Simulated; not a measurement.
**C2H3AgClN: density, localisation and related maps**

```
atom    x (Å)    y (Å)    z (Å)
  Ag  -0.0077   0.0133  -2.7970
   C  -0.0034   0.0039  -0.7798
   N   0.0035  -0.0030   0.3828
   C   0.0042  -0.0083   1.7903
   H   0.2883   0.9853   2.1649
   H   0.7241  -0.7529   2.1584
   H  -0.9993  -0.2614   2.1608
  Cl  -0.0099   0.0231  -5.0804
```

Geometry: PBE0-D4/def2-SVP; core potentials replace the inner electrons of Ag.

These are results of RKS PBE0-D4/def2-TZVP, not measurements.

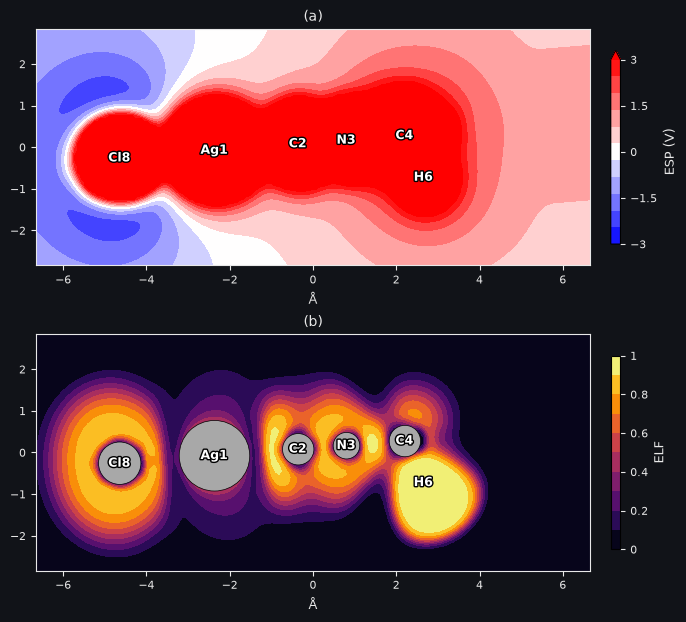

Figure 1. (a) electrostatic potential; (b) ELF on the plane of atoms N3, C4 and H6. Grey discs cover the atomic cores in the ELF map.

Q: What does the map show?

A: Atoms in the plane: Ag, C, N, H and Cl.
C–N (1.16 Å): the ELF peaks at about 0.85 between the atoms: a short, multiple covalent bond.
C–Ag (2.02 Å): the ELF peaks at about 0.90 in the valence shell of C, 0.6 Å from its nucleus, and is about 0.20 at the midpoint.
Ag–Cl (2.28 Å): the ELF peaks at about 0.80 in the valence shell of Cl, 0.9 Å from its nucleus, and is about 0.30 at the midpoint.
C–H (1.10 Å): the ELF climbs to about 1 towards the hydrogen, as it does in any bond to H: a covalent bond by its length.
In this plane, outside the dense part of the molecule, the potential is most negative (−2.1 V) near Cl8.

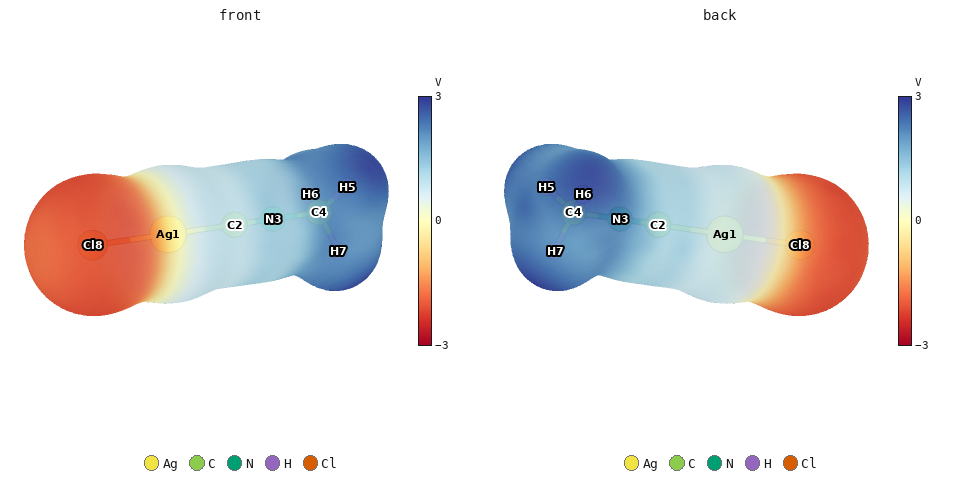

Figure 2. The molecular electrostatic potential painted on the density surface at 0.004 e/bohr³, seen from the front and from behind; the colour scale runs from red (negative) to blue (positive).

Q: Describe the electrostatic potential map.

A: The most negative region (about −2.1 V, or −48 kcal/mol for a unit charge) lies over Cl8, the most positive (about +2.8 V, or +65 kcal/mol for a unit charge) over H5, H6 and H7.

Run time: the PBE0-D4/def2-TZVP single point behind this (8 atoms in its input) took 2.4 s of wall time on 4 threads of Arm Neoverse V2. Launch command: `dft run in.yaml --threads 4 --pin off --events-out ev --progress --plain --max-ram 3916MiB`. The host was shared, and the program was a development build.
